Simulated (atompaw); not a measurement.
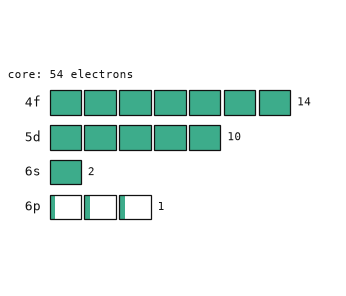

**Figure 1.** The valence shells of the reference configuration: a box for each of the 2l + 1 orbitals, shaded by the share of the shell that is filled, with the electron count at the right.

**Tl: pseudopotential generation**

Thallium (Tl, Z = 81), core [Xe], reference valence 4f14 5d10 6s2 6p1, valence charge 27. Level asked for: PAW (atompaw) potential, PBE, scalar-relativistic, made with atompaw 4.2.0.5.

Input:
```
Tl 81
GGA-PBE scalarrelativistic loggrid 2001 logderivrange -10 5 376
6 6 5 4 0 0
6 1 1
0 0 0
c
c
c
c
c
v
c
c
c
c
v
c
c
v
v
3
2.30 2.15 1.50 1.90
y
1.5
n
y
0.9
n
y
-0.8
n
y
-4.7
n
custom rrkj gramschmidtortho besselshape
4 1 troulliermartins
2.30
2.30
2.30
2.30
2.30
2.00
0.90
0.90
```

The lines that ask for output files, and the closing END, are left off the end of the input.

Hardware: 1 CPU thread, shared host.

Command:
```bash
atompaw < Tl.input > Tl.log
```

Output:
```
 Completed calculations for Tl (AE)

 Exchange-correlation type: GGA, Perdew-Burke-Ernzerhof

 Radial integration grid is logarithmic
 r0 =   8.4913029E-05 h =   6.8779554E-03   n =      2001 rmax =   8.0000000E+01

 Scalar relativistic calculation

 AEatom converged in  39 iterations
   nz     =  81.00
   delta  =       2.329153023496E-15

 All Electron Orbital energies:
  n  l      occupancy      energy
  1  0      2.0000000E+00 -6.2943339E+03
  2  0      2.0000000E+00 -1.1206767E+03
  3  0      2.0000000E+00 -2.6749666E+02
  4  0      2.0000000E+00 -5.9704423E+01
  5  0      2.0000000E+00 -9.6283860E+00
  6  0      2.0000000E+00 -7.0163603E-01
  2  1      6.0000000E+00 -9.6367544E+02
  3  1      6.0000000E+00 -2.2232072E+02
  4  1      6.0000000E+00 -4.4899984E+01
  5  1      6.0000000E+00 -5.5930337E+00
  6  1      1.0000000E+00 -1.7422399E-01
  3  2      1.0000000E+01 -1.7557695E+02
  4  2      1.0000000E+01 -2.7563630E+01
  5  2      1.0000000E+01 -1.1381919E+00
  4  3      1.4000000E+01 -8.3806742E+00

 Total energy
   Total                    :   -40491.89238881840720

 ---
 Completed calculations for Tl (SC)

 Exchange-correlation type: GGA, Perdew-Burke-Ernzerhof

 Radial integration grid is logarithmic
 r0 =   8.4913029E-05 h =   6.8779554E-03   n =      2001 rmax =   8.0000000E+01

 Scalar relativistic calculation

 SCatom converged in   5 iterations
   nz     =  81.00
   delta  =       4.303952040581E-15

 Valence Electron Orbital energies:
  n  l      occupancy      energy
   6  0      2.0000000E+00 -7.0163603E-01
   6  1      1.0000000E+00 -1.7422398E-01
   5  2      1.0000000E+01 -1.1381919E+00
   4  3      1.4000000E+01 -8.3806742E+00

 Total energy
   Total                    :   -40491.89238884647784
   Valence                  :    -1515.93342128862787

 PAW parameters:
       lmax =            3
         rc =    2.3001304006804379
        irc =         1485
   rc_shape =    2.1620608448503997
    rc_vloc =    1.5015725917631459
    rc_core =    1.9102869936462072
   Vloc: Norm-conserving Troullier-Martins with l= 4;e=   1.0000E+00
   Projector type: RRKJ pseudization + Gram-Schmidt ortho.
   Bessel compensation charge shape zeroed at   2.1621E+00

 Number of basis functions     8
 No.   n  nodes  l      Energy         Cp coeff         Occ
  1    6    5    0   -0.7016360E+00  0.1000000E+01  0.2000000E+01
  2  999    6    0    0.1500000E+01  0.9881810E-02  0.0000000E+00
  3    6    4    1   -0.1742240E+00  0.1000000E+01  0.1000000E+01
  4  999    5    1    0.9000000E+00  0.9942222E-02  0.0000000E+00
  5    5    2    2   -0.1138192E+01  0.1000000E+01  0.1000000E+02
  6  999    3    2   -0.8000000E+00  0.1978908E+01  0.0000000E+00
  7    4    0    3   -0.8380674E+01  0.1000000E+01  0.1400000E+02
  8  999    1    3   -0.4700000E+01  0.3852335E+00  0.0000000E+00

 Eigenvalues of overlap operator (in the basis of projectors):
    1       -2.16297343E-01
    2        6.25104345E-03
    3        3.41826399E-01
    4        1.20130317E+00
    5        2.06057059E+00
    6        1.54825424E+01
    7        2.00514729E+03
    8        4.39806646E+03

The overlap operator has at least one negative eigenvalue!
It might be not positive definite...
Program is stopping.
This probably means that your projectors are too similar
or that your PAW basis is incomplete.
Advice: try to change your input parameters (f.i. : reference energies).
```

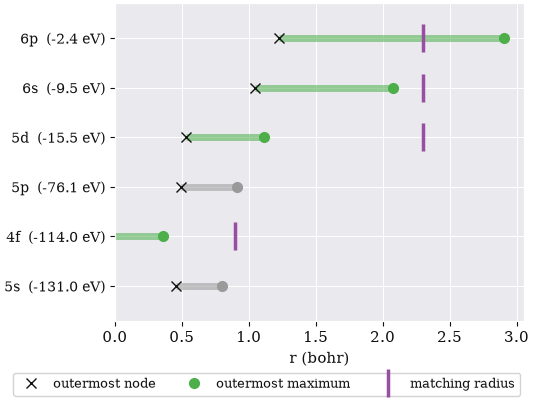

**Figure 2.** Outer shells of the all-electron reference atom: each bar runs from the outermost node (or the nucleus) to the outermost maximum of u(r); the tick is the radius chosen for the pseudo-wave. Shells without a tick have no pseudo-wave of their own. Levels, nodes and maxima are from ld1.x, scalar-relativistic.

- Radii against the shells: 4f: 0.90 bohr, outside the maximum; 5d: 2.30 bohr, outside the maximum; 6s: 2.30 bohr, outside the maximum; 6p: 2.30 bohr, between node and maximum.

What the run reported:

- outcome: ended with an error
- wall time: 17 s

What went wrong:

The generator stopped with the message “atompaw: The overlap operator has at least one negative eigenvalue!”. In words: the overlap operator built from these waves and projectors is not positive definite.
